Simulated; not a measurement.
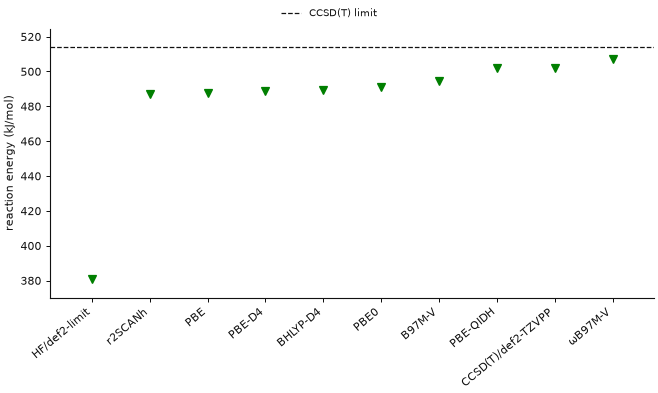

Electronic reaction energy of SiN₂H₅F (N[SiH](N)F) → H ([H]) [doublet] + SiN₂H₄F ([NH][SiH](N)F) [doublet] (SMILES in brackets) at several levels (functionals in def2-TZVPP unless a basis is named), isolated molecules at PBE0-D4 triple-zeta geometries, minima by their frequencies, no zero-point or thermal terms. The line is frozen-core CCSD(T) at the basis limit (MP2 extrapolated from triple and quadruple zeta, plus CCSD(T) less MP2 in a smaller set). PBE-QIDH holds a correlation term that converges slowly with the basis, so part of the distance to the limit is basis error. No dispersion term is added to r2SCANh, PBE, PBE0 and PBE-QIDH. The distance of CCSD(T)/def2-TZVPP to the limit includes basis error. The limit lies 11.6 kJ/mol from CCSD(T)/def2-TZVPP, so the line itself is uncertain by a part of that.

Q: What range do the values span, the line included?

A: From 380.8 kJ/mol (HF/def2-limit) to 513.8 kJ/mol (CCSD(T) limit).

Q: Give the values.

A:
```
             level  kJ/mol  less CCSD(T) limit
     HF/def2-limit   380.8              −133.0
           r2SCANh   487.3               −26.5
               PBE   487.4               −26.4
            PBE-D4   489.0               −24.9
          BHLYP-D4   489.4               −24.5
              PBE0   491.3               −22.5
            B97M-V   494.5               −19.3
          PBE-QIDH   501.9               −11.9
CCSD(T)/def2-TZVPP   502.2               −11.6
           ωB97M-V   506.9                −7.0
     CCSD(T) limit   513.8                 0.0
```
